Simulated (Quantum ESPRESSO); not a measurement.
# Energy and gap at +3 % biaxial strain: 1T-SiS2, 1 layer

How the rows were computed: Quantum ESPRESSO 7.5 driven by ASE, PBE, GBRV ultrasoft, ESM (bc1); atomic heights clamped; cell area 9.432 Å² at zero strain.

| strain (%) | energy (meV a cell) | gap on the mesh (eV) |
| --- | --- | --- |
| −3 | 87.04 | 1.370 |
| −1.5 | 20.72 | 1.394 |
| 0 | 0.00 | 1.412 |
| +1.5 | 19.38 | 1.426 |

**Question.** What are energy and gap at +3 %, and how stiff is the sheet?

By hand: About zero, E'' = (20.72 + 19.38 − 2 × 0.00)/1.5² = 17.82 meV per %² and E' = (19.38 − 20.72)/3 = −0.45 meV per %. With E = A K ε², where K = (C11 + C22)/2 + C12 (C11 + C12 for a hexagonal sheet), K = 17.82 × 10/(2 × 9.432) × 16.02 = 151 N/m. The parabola gives E(+3 %) = 0.00 + 3 × (−0.45) + 4.5 × 17.82 = 78.9 meV. Continuing the last slope, the gap is 2 × 1.426 − 1.412 = 1.440 eV.

**Check.** E = 74.5 meV and the gap 1.436 eV. The parabola misses by +4.4 meV, too high, since bonds soften under tension. The gap's line misses by +0.004 eV.

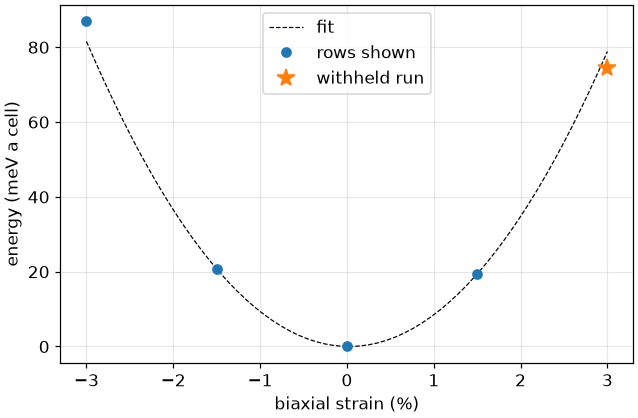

The rows shown, the fit and the withheld run.

Caveats: Clamped heights stiffen sheets with several planes. Semilocal gap, no spin-orbit coupling.

Run time: 3.3 min on 2 MPI ranks of Arm Neoverse V1, shared host (Quantum ESPRESSO, whole script of 5 runs, PBE, SiS2, k-mesh 12×12×1, cutoff 40 Ry).
